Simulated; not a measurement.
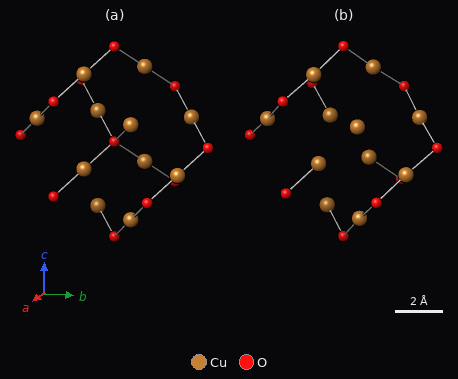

Left: perfect Cu₂O. Right: the same region with one point defect, after relaxing the atoms in a supercell of 48 sites. The picture is a ball-and-stick view of the atoms within 4.6 Å of one point, in a slice 4.2 Å thick across the line of sight, seen slightly off an axis.

Computed with DFT, PBEsol, PAW, plane waves. Settings: plane-wave cutoff 420 eV; k-point mesh 1 × 1 × 1; mesh shifted by (0.25, 0.25, 0.25); collinear spin. Fermi-Dirac smearing of 0.01 eV. A uniform background neutralises the charged cell. The axes drawn are those of the host's conventional cell.

Q: What kind of defect was made?

A: An oxygen atom is taken out (a vacancy).

The charge state of the cell is +2.

Q: What does the relaxation do around it?

A: Around the empty O site the host had 4 Cu at 1.83 Å; after relaxation the nearest atoms are 4 Cu at 1.49 to 1.57 Å. Of the host's atoms, a copper atom moves furthest from its site, by 0.34 Å. The cell ends without a net magnetic moment.

Limits of the set-up: the periodic images lie only 8.4 Å apart, so the values are limited by the cell's size; the cell is charged, on a uniform background, and energies carry no finite-size correction.

Cost: the PBEsol relaxation behind this (47 atoms in its input) took 36 s on one NVIDIA H100 GPU, with 4 threads of AMD EPYC 7R13. Launch command: `dft run in.yaml --threads 4 --pin off --max-ram 61750MiB --runs-dir r --events-out ev --progress --plain --backend cuda --devices 0, --max-vram 37GiB`. The machine was shared with other jobs. The program was a development build.
